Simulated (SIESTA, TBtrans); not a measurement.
**Green-function transport: point contact of two Pb(111) tips, apexes (Pb and Pb) 3.41 Å apart as built, 3 x 3 cell, first of a series**

Aim: the trend of the conductance over a series that starts from point contact of two Pb(111) tips, apexes (Pb and Pb) 3.41 Å apart as built, 3 x 3 cell. The current runs along the third cell vector; the first and last atoms are layers of the leads.

Main program and level: SIESTA 5.4.2 and TBtrans 5.4.2; LDA, numerical atomic orbitals (SZP), PseudoDojo norm-conserving files converted to PSML; Green functions with half-infinite leads, in the first sound run; inputs show where later runs differ.

**1. Starting point**

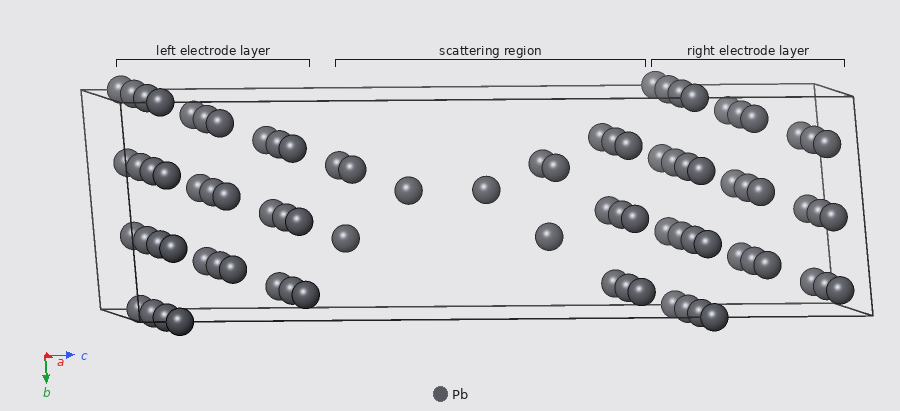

The cell as given, from the side, with the c axis across the page (lead dark grey). Some periodic images of atoms are drawn too.

The cell holds 71 atoms: 71 Pb. Cell: a = 10.670 Å, b = 10.670 Å, c = 32.160 Å, α = 90.0°, β = 90.0°, γ = 60.0°. Regions: left electrode layer, 27 atoms (27 Pb); scattering region, 17 atoms (17 Pb); right electrode layer, 27 atoms (27 Pb). The structure's axis is c.

As a file:

```xyz
71
Lattice="10.6702 0.0000 0.0000 5.3351 9.2407 0.0000 0.0000 0.0000 32.1603" Properties=species:S:1:pos:R:3 pbc="T T T"
Pb    0.0000    0.0000    1.4520
Pb    1.7784    3.0802    1.4520
Pb    3.5567    6.1605    1.4520
Pb    3.5567    0.0000    1.4520
Pb    5.3351    3.0802    1.4520
Pb    7.1135    6.1605    1.4520
Pb    7.1135    0.0000    1.4520
Pb    8.8919    3.0802    1.4520
Pb   10.6702    6.1605    1.4520
Pb    1.7784    1.0267    4.3561
Pb    3.5567    4.1070    4.3561
Pb    5.3351    7.1872    4.3561
Pb    5.3351    1.0267    4.3561
Pb    7.1135    4.1070    4.3561
Pb    8.8919    7.1872    4.3561
Pb    8.8919    1.0267    4.3561
Pb   10.6702    4.1070    4.3561
Pb   12.4486    7.1872    4.3561
Pb    3.5567    2.0535    7.2602
Pb    5.3351    5.1337    7.2602
Pb    7.1135    8.2140    7.2602
Pb    7.1135    2.0535    7.2602
Pb    8.8919    5.1337    7.2602
Pb   10.6702    8.2140    7.2602
Pb   10.6702    2.0535    7.2602
Pb   12.4486    5.1337    7.2602
Pb   14.2270    8.2140    7.2602
Pb    8.8919    3.0802   10.1643
Pb    7.1135    6.1605   10.1643
Pb    5.3351    3.0802   10.1643
Pb    7.1135    4.1070   12.9231
Pb    7.1135    4.1070   16.3331
Pb    8.8919    3.0802   19.0920
Pb    7.1135    6.1605   19.0920
Pb    5.3351    3.0802   19.0920
Pb    3.5567    2.0535   21.9961
Pb    5.3351    5.1337   21.9961
Pb    7.1135    8.2140   21.9961
Pb    7.1135    2.0535   21.9961
Pb    8.8919    5.1337   21.9961
Pb   10.6702    8.2140   21.9961
Pb   10.6702    2.0535   21.9961
Pb   12.4486    5.1337   21.9961
Pb   14.2270    8.2140   21.9961
Pb    0.0000    0.0000   24.9001
Pb    1.7784    3.0802   24.9001
Pb    3.5567    6.1605   24.9001
Pb    3.5567    0.0000   24.9001
Pb    5.3351    3.0802   24.9001
Pb    7.1135    6.1605   24.9001
Pb    7.1135    0.0000   24.9001
Pb    8.8919    3.0802   24.9001
Pb   10.6702    6.1605   24.9001
Pb    1.7784    1.0267   27.8042
Pb    3.5567    4.1070   27.8042
Pb    5.3351    7.1872   27.8042
Pb    5.3351    1.0267   27.8042
Pb    7.1135    4.1070   27.8042
Pb    8.8919    7.1872   27.8042
Pb    8.8919    1.0267   27.8042
Pb   10.6702    4.1070   27.8042
Pb   12.4486    7.1872   27.8042
Pb    3.5567    2.0535   30.7083
Pb    5.3351    5.1337   30.7083
Pb    7.1135    8.2140   30.7083
Pb    7.1135    2.0535   30.7083
Pb    8.8919    5.1337   30.7083
Pb   10.6702    8.2140   30.7083
Pb   10.6702    2.0535   30.7083
Pb   12.4486    5.1337   30.7083
Pb   14.2270    8.2140   30.7083
```

**2. The electrode**

First the electrode alone: a periodic run of one principal layer, saved for the self-energies. Its Fermi level is the reference for all that follows.

The input, ELEC.fdf:

```
SystemLabel ELEC
NumberOfAtoms 27
NumberOfSpecies 1
%block ChemicalSpeciesLabel
  1 82 Pb
%endblock ChemicalSpeciesLabel
LatticeConstant 1.0 Ang
%block LatticeVectors
  10.670241 0.000000 0.000000
  5.335121 9.240700 0.000000
  0.000000 0.000000 8.712216
%endblock LatticeVectors
AtomicCoordinatesFormat Ang
%block AtomicCoordinatesAndAtomicSpecies
  0.000000 0.000000 1.452036 1
  1.778374 3.080233 1.452036 1
  3.556747 6.160467 1.452036 1
  3.556747 0.000000 1.452036 1
  5.335121 3.080233 1.452036 1
  7.113494 6.160467 1.452036 1
  7.113494 0.000000 1.452036 1
  8.891868 3.080233 1.452036 1
  10.670241 6.160467 1.452036 1
  1.778374 1.026744 4.356108 1
  3.556747 4.106978 4.356108 1
  5.335121 7.187211 4.356108 1
  5.335121 1.026744 4.356108 1
  7.113494 4.106978 4.356108 1
  8.891868 7.187211 4.356108 1
  8.891868 1.026744 4.356108 1
  10.670241 4.106978 4.356108 1
  12.448615 7.187211 4.356108 1
  3.556747 2.053489 7.260180 1
  5.335121 5.133722 7.260180 1
  7.113494 8.213956 7.260180 1
  7.113494 2.053489 7.260180 1
  8.891868 5.133722 7.260180 1
  10.670241 8.213956 7.260180 1
  10.670241 2.053489 7.260180 1
  12.448615 5.133722 7.260180 1
  14.226988 8.213956 7.260180 1
%endblock AtomicCoordinatesAndAtomicSpecies
XC.Functional LDA
XC.Authors PW92
PAO.BasisSize SZP
PAO.EnergyShift 0.01 Ry
PAO.SplitNorm 0.15
Mesh.Cutoff 250 Ry
ElectronicTemperature 300 K
Spin non-polarized
MaxSCFIterations 200
SCF.MustConverge true
SCF.DM.Tolerance 0.0001
SCF.H.Tolerance 0.001 eV
SCF.Mixer.Method Pulay
SCF.Mixer.Weight 0.05
SCF.Mixer.History 10
WriteMullikenPop 1
%block kgrid.MonkhorstPack
  2 0 0 0.0
  0 2 0 0.0
  0 0 12 0.0
%endblock kgrid.MonkhorstPack
Diag.ParallelOverK true
TS.HS.Save true
TS.DE.Save true
```

Run with:

```sh
> OMP_NUM_THREADS=1 mpirun -n 4 siesta ELEC.fdf > s0.lead.out
```

Output:

```text
[set-up: chosen lines alone; mixer, timer, moment and ruler lines and repeats of a warning are left out throughout]
                           *  WELCOME TO SIESTA  *
reinit: Reading from file ELEC.fdf
reinit: System Label: ELEC
Semicore shell(s) with 10 electrons included in the valence for Pb
%block PAO.Basis                 # Define Basis set
# WARNING: This information might be incomplete!
Pb                    4                    # Species label, number of l-shells
 n=6   0   1                         # n, l, Nzeta
   5.447
   1.000
 n=6   1   1                         # n, l, Nzeta
   7.550
   1.000
 n=5   2   1                         # n, l, Nzeta
   3.677
   1.000
 n=6   2   1                         # n, l, Nzeta
   7.550
   1.000
%endblock PAO.Basis
siesta: System type = bulk
initatomlists: Number of atoms, orbitals, and projectors:     27   378   486
redata: Spin configuration                          = none
redata: Mesh Cutoff                                 =   250.0000 Ry
redata: Max. number of SCF Iter                     =      200
Total number of electrons:   378.000000
siesta: k-grid: Number of k-points = 28
Attempting to read DM from file... Failed...
InitMesh: MESH = 90 x 90 x 90 = 729000
InitMesh: Mesh cutoff (required, used) =   250.000   262.167 Ry
[...]
iscf     Eharris(eV)        E_KS(eV)     FreeEng(eV)     dDmax    Ef(eV) dHmax(eV)
   scf:    1   -51620.074997   -51591.936371   -51591.991386  0.284656 -3.200999  2.664478
   scf:    2   -51592.963148   -51592.452382   -51592.507526  0.006832 -3.214831  2.479751
   scf:    3   -51598.026449   -51595.643140   -51595.702718  0.086780 -3.406952  0.053299
   scf:    4   -51595.610863   -51595.629785   -51595.689620  0.007438 -3.426520  0.166294
   scf:    5   -51595.654584   -51595.643338   -51595.703177  0.004815 -3.419621  0.032122
   scf:    6   -51595.644191   -51595.643861   -51595.703676  0.001381 -3.417262  0.006988
   scf:    7   -51595.643919   -51595.643891   -51595.703696  0.000134 -3.417466  0.003103
   scf:    8   -51595.643926   -51595.643909   -51595.703701  0.000123 -3.417645  0.000515
mix: Pulay -- inversion failed, > SVD [rank/size] 3 / 7
   scf:    9   -51595.643911   -51595.643910   -51595.703701  0.000017 -3.417616  0.000050
SCF Convergence by DM+H criterion
max |DM_out - DM_in|         :     0.0000165167
max |H_out - H_in|      (eV) :     0.0000500278
SCF cycle converged after 9 iterations
[...]
siesta: E_KS(eV) =           -51595.6439
[...]
Max    0.000002    constrained
[...]
siesta: Final energy (eV):
siesta:  Band Struct. =   -6473.285753
siesta:       Kinetic =   25148.844850
siesta:       Hartree =    9482.198021
siesta:         Edftu =       0.000000
siesta:       Eso     =       0.000000
siesta:    Ext. field =       0.000000
siesta:         Exch. =  -13230.038180
siesta:         Corr. =   -1249.569414
siesta:     Bulk bias =       0.000000
siesta:   Exch.-corr. =  -14479.607593
siesta:  Ion-electron =  -42268.283089
siesta:       Ion-ion =  -29478.796098
siesta:       Ekinion =       0.000000
siesta: D3 dispersion =       0.000000
siesta:         Total =  -51595.643910
siesta:         Fermi =      -3.417616
[...]
WARNING: BASIS_ENTHALPY and BASIS_HARRIS_ENTHALPY files are deprecated. They will be removed in future releases.
[...]
Mulliken Atomic Populations:
Atom #   charge [q] valence [e]  Species
     1    -0.000000   14.000000  Pb
     2     0.000000   14.000000  Pb
     3     0.000000   14.000000  Pb
     4    -0.000000   14.000000  Pb
     5     0.000000   14.000000  Pb
     6     0.000000   14.000000  Pb
     7    -0.000000   14.000000  Pb
     8     0.000000   14.000000  Pb
     9     0.000000   14.000000  Pb
    10     0.000000   14.000000  Pb
    11    -0.000000   14.000000  Pb
    12    -0.000000   14.000000  Pb
    13     0.000000   14.000000  Pb
    14    -0.000000   14.000000  Pb
    15    -0.000000   14.000000  Pb
    16     0.000000   14.000000  Pb
    17    -0.000000   14.000000  Pb
    18    -0.000000   14.000000  Pb
    19    -0.000000   14.000000  Pb
    20    -0.000000   14.000000  Pb
    21     0.000000   14.000000  Pb
    22    -0.000000   14.000000  Pb
    23    -0.000000   14.000000  Pb
    24     0.000000   14.000000  Pb
    25    -0.000000   14.000000  Pb
    26    -0.000000   14.000000  Pb
    27     0.000000   14.000000  Pb
--------------------
 Total    -0.000000
[...]
Job completed
Job completed
```

It took 54 s on 4 MPI ranks of Arm Neoverse N1, shared host; peak memory 1.1 GiB.

This step gave:

- free energy: -51595.7037 eV
- Fermi energy: -3.418 eV
- orbitals: 378
- largest coupling past the next principal layer: 0 eV

SIESTA lists orbital radii in bohr. The longest on the lead's atoms, 7.55 bohr, is 4.00 Å, so two such orbitals overlap up to 7.99 Å; the nearest atoms of layers two apart are 11.80 Å apart. The projectors of the pseudopotentials let the Hamiltonian reach a little farther than the overlap.

A principal layer may touch only the next one. The stored Hamiltonian has no element past the next layer.

**3. Self-consistent junction, 0 V, case apex distance 3.41 Å**

This step: LDA, numerical atomic orbitals (SZP), PseudoDojo norm-conserving files converted to PSML; periodic run of the junction (SIESTA 5.4.2).

The junction runs as a periodic cell, and its Hamiltonian is saved for the transmission.

The input, DEV.fdf:

```
SystemLabel DEV
NumberOfAtoms 71
NumberOfSpecies 1
%block ChemicalSpeciesLabel
  1 82 Pb
%endblock ChemicalSpeciesLabel
LatticeConstant 1.0 Ang
%block LatticeVectors
  10.670241 0.000000 0.000000
  5.335121 9.240700 0.000000
  0.000000 0.000000 32.160311
%endblock LatticeVectors
AtomicCoordinatesFormat Ang
%block AtomicCoordinatesAndAtomicSpecies
  0.000000 0.000000 1.452036 1
  1.778374 3.080233 1.452036 1
  3.556747 6.160467 1.452036 1
  3.556747 0.000000 1.452036 1
  5.335121 3.080233 1.452036 1
  7.113494 6.160467 1.452036 1
  7.113494 0.000000 1.452036 1
  8.891868 3.080233 1.452036 1
  10.670241 6.160467 1.452036 1
  1.778374 1.026744 4.356108 1
  3.556747 4.106978 4.356108 1
  5.335121 7.187211 4.356108 1
  5.335121 1.026744 4.356108 1
  7.113494 4.106978 4.356108 1
  8.891868 7.187211 4.356108 1
  8.891868 1.026744 4.356108 1
  10.670241 4.106978 4.356108 1
  12.448615 7.187211 4.356108 1
  3.556747 2.053489 7.260180 1
  5.335121 5.133722 7.260180 1
  7.113494 8.213956 7.260180 1
  7.113494 2.053489 7.260180 1
  8.891868 5.133722 7.260180 1
  10.670241 8.213956 7.260180 1
  10.670241 2.053489 7.260180 1
  12.448615 5.133722 7.260180 1
  14.226988 8.213956 7.260180 1
  8.891868 3.080233 10.164251 1
  7.113494 6.160467 10.164251 1
  5.335121 3.080233 10.164251 1
  7.113494 4.106978 12.923120 1
  7.113494 4.106978 16.333120 1
  8.891868 3.080233 19.091988 1
  7.113494 6.160467 19.091988 1
  5.335121 3.080233 19.091988 1
  3.556747 2.053489 21.996060 1
  5.335121 5.133722 21.996060 1
  7.113494 8.213956 21.996060 1
  7.113494 2.053489 21.996060 1
  8.891868 5.133722 21.996060 1
  10.670241 8.213956 21.996060 1
  10.670241 2.053489 21.996060 1
  12.448615 5.133722 21.996060 1
  14.226988 8.213956 21.996060 1
  0.000000 0.000000 24.900132 1
  1.778374 3.080233 24.900132 1
  3.556747 6.160467 24.900132 1
  3.556747 0.000000 24.900132 1
  5.335121 3.080233 24.900132 1
  7.113494 6.160467 24.900132 1
  7.113494 0.000000 24.900132 1
  8.891868 3.080233 24.900132 1
  10.670241 6.160467 24.900132 1
  1.778374 1.026744 27.804204 1
  3.556747 4.106978 27.804204 1
  5.335121 7.187211 27.804204 1
  5.335121 1.026744 27.804204 1
  7.113494 4.106978 27.804204 1
  8.891868 7.187211 27.804204 1
  8.891868 1.026744 27.804204 1
  10.670241 4.106978 27.804204 1
  12.448615 7.187211 27.804204 1
  3.556747 2.053489 30.708275 1
  5.335121 5.133722 30.708275 1
  7.113494 8.213956 30.708275 1
  7.113494 2.053489 30.708275 1
  8.891868 5.133722 30.708275 1
  10.670241 8.213956 30.708275 1
  10.670241 2.053489 30.708275 1
  12.448615 5.133722 30.708275 1
  14.226988 8.213956 30.708275 1
%endblock AtomicCoordinatesAndAtomicSpecies
XC.Functional LDA
XC.Authors PW92
PAO.BasisSize SZP
PAO.EnergyShift 0.01 Ry
PAO.SplitNorm 0.15
Mesh.Cutoff 250 Ry
ElectronicTemperature 300 K
Spin non-polarized
MaxSCFIterations 200
SCF.MustConverge true
SCF.DM.Tolerance 0.0001
SCF.H.Tolerance 0.001 eV
SCF.Mixer.Method Pulay
SCF.Mixer.Weight 0.05
SCF.Mixer.History 10
WriteMullikenPop 1
%block kgrid.MonkhorstPack
  2 0 0 0.0
  0 2 0 0.0
  0 0 2 0.0
%endblock kgrid.MonkhorstPack
%block TS.Elecs
  Left
  Right
%endblock TS.Elecs
%block TS.Elec.Left
  HS ELEC.TSHS
  chemical-potential Left
  semi-inf-direction -A3
  electrode-position 1
  bulk false
  Eta 0.0001 eV
  Out-of-core true
  tbt.Out-of-core false
%endblock TS.Elec.Left
%block TS.Elec.Right
  HS ELEC.TSHS
  chemical-potential Right
  semi-inf-direction +A3
  electrode-position end -1
  bulk false
  Eta 0.0001 eV
  Out-of-core true
  tbt.Out-of-core false
%endblock TS.Elec.Right
%block TS.ChemPots
  Left
  Right
%endblock TS.ChemPots
%block TS.ChemPot.Left
  mu V/2
  contour.eq
    begin
      C-Left
      T-Left
    end
%endblock TS.ChemPot.Left
%block TS.Contour.C-Left
  part circle
  from -40.0 eV + V/2 to -10 kT + V/2
  points 25
  method g-legendre
%endblock TS.Contour.C-Left
%block TS.Contour.T-Left
  part tail
  from prev to inf
  points 10
  method g-fermi
%endblock TS.Contour.T-Left
%block TS.ChemPot.Right
  mu -V/2
  contour.eq
    begin
      C-Right
      T-Right
    end
%endblock TS.ChemPot.Right
%block TS.Contour.C-Right
  part circle
  from -40.0 eV - V/2 to -10 kT - V/2
  points 25
  method g-legendre
%endblock TS.Contour.C-Right
%block TS.Contour.T-Right
  part tail
  from prev to inf
  points 10
  method g-fermi
%endblock TS.Contour.T-Right
TS.Elecs.Neglect.Principal true
TS.Contours.Eq.Pole 2.5 eV
%block TS.Contours.nEq
  neq
%endblock TS.Contours.nEq
%block TS.Contour.nEq.neq
  part line
  from -|V|/2 - 5 kT to |V|/2 + 5 kT
  delta 0.02 eV
  method mid-rule
%endblock TS.Contour.nEq.neq
SaveElectrostaticPotential true
DM.UseSaveDM true
SolutionMethod diagon
TS.HS.Save true
```

Run with:

```sh
> OMP_NUM_THREADS=1 mpirun -n 4 siesta DEV.fdf > s0.scf0.out
```

Output:

```text
[set-up: chosen lines alone; mixer, timer, moment and ruler lines and repeats of a warning are left out throughout]
                           *  WELCOME TO SIESTA  *
reinit: Reading from file DEV.fdf
reinit: System Label: DEV
Semicore shell(s) with 10 electrons included in the valence for Pb
# WARNING: This information might be incomplete!
siesta: System type = bulk
initatomlists: Number of atoms, orbitals, and projectors:     71   994  1278
redata: Spin configuration                          = none
redata: Mesh Cutoff                                 =   250.0000 Ry
redata: Max. number of SCF Iter                     =      200
Total number of electrons:   994.000000
siesta: k-grid: Number of k-points = 8
Attempting to read DM from file... Failed...
InitMesh: MESH = 90 x 90 x 320 = 2592000
InitMesh: Mesh cutoff (required, used) =   250.000   262.167 Ry
[...]
iscf     Eharris(eV)        E_KS(eV)     FreeEng(eV)     dDmax    Ef(eV) dHmax(eV)
   scf:    1  -135706.178997  -135642.645609  -135642.763408  0.400768 -3.214993 11.625966
   scf:    2  -135434.647460  -135599.453390  -135599.588243  0.291093 -3.397341 21.526602
   scf:    3  -135647.565959  -135656.809438  -135656.947259  0.197346 -3.296621  4.395606
   scf:    4  -135657.381422  -135657.572744  -135657.712215  0.011356 -3.314625  4.443041
   scf:    5  -135662.527552  -135660.330383  -135660.472169  0.019246 -3.369357  2.714053
   scf:    6  -135666.990995  -135664.213983  -135664.355451  0.089837 -3.537617  1.445670
   scf:    7  -135664.496981  -135664.632200  -135664.776171  0.058983 -3.583387  1.620145
   scf:    8  -135664.855993  -135664.959651  -135665.099081  0.029626 -3.583322  0.578636
   scf:    9  -135664.927450  -135664.981318  -135665.121515  0.010086 -3.585460  0.385350
   scf:   10  -135665.008961  -135664.999962  -135665.140283  0.003917 -3.583860  0.161943
   scf:   11  -135664.930382  -135664.984850  -135665.123769  0.009413 -3.577170  0.441639
   scf:   12  -135664.996648  -135665.007276  -135665.146954  0.006751 -3.577759  0.111674
   scf:   13  -135665.009060  -135665.008491  -135665.148053  0.001184 -3.577425  0.038940
   scf:   14  -135665.008930  -135665.008756  -135665.148305  0.000505 -3.576355  0.020559
   scf:   15  -135665.008822  -135665.008790  -135665.148338  0.000090 -3.576121  0.017443
   scf:   16  -135665.008894  -135665.008849  -135665.148407  0.000316 -3.575418  0.010337
   scf:   17  -135665.008866  -135665.008860  -135665.148426  0.000148 -3.575025  0.004185
   scf:   18  -135665.008856  -135665.008858  -135665.148429  0.000041 -3.574966  0.004360
   scf:   19  -135665.008860  -135665.008860  -135665.148434  0.000125 -3.574815  0.001796
   scf:   20  -135665.008856  -135665.008858  -135665.148434  0.000033 -3.574813  0.000907
SCF Convergence by DM+H criterion
max |DM_out - DM_in|         :     0.0000327192
max |H_out - H_in|      (eV) :     0.0009074717
SCF cycle converged after 20 iterations
[...]
siesta: E_KS(eV) =          -135665.0089
[...]
Max    0.796925    constrained
[...]
siesta: Final energy (eV):
siesta:  Band Struct. =  -17114.731781
siesta:       Kinetic =   66164.646760
siesta:       Hartree =  202444.341887
siesta:         Edftu =       0.000000
siesta:       Eso     =       0.000000
siesta:    Ext. field =       0.000000
siesta:         Exch. =  -34776.862953
siesta:         Corr. =   -3283.856127
siesta:     Bulk bias =       0.000000
siesta:   Exch.-corr. =  -38060.719080
siesta:  Ion-electron = -466315.793229
siesta:       Ion-ion =  100102.514805
siesta:       Ekinion =       0.000000
siesta: D3 dispersion =       0.000000
siesta:         Total = -135665.008858
siesta:         Fermi =      -3.574813
[...]
WARNING: BASIS_ENTHALPY and BASIS_HARRIS_ENTHALPY files are deprecated. They will be removed in future releases.
[...]
dhscf: Vacuum level (max, mean) =    0.442420    0.345476 eV
[...]
Job completed
Job completed
```

The job ended after 7.9 min (4 MPI ranks; peak memory 1.8 GiB).

This step gave:

- free energy: -135665.1484 eV
- Fermi energy: -3.575 eV
- orbitals: 994

This run is periodic; the leads' self-energies come in only at the next step.

(Part 1 of 4 ends here.)

[Logs are printed without paths, hosts, clocks, repeated set-up lines and the standing remarks that a program may print on its own settings, such as how far it seeks lower states.]

[Hosts, paths, dates, database ids (printed as entryN), source tags and the programs' standing remarks are cut or masked in the printed files.]

[The hand estimate by Mott's formula is printed only where it lies within 25 % of the full integral.]
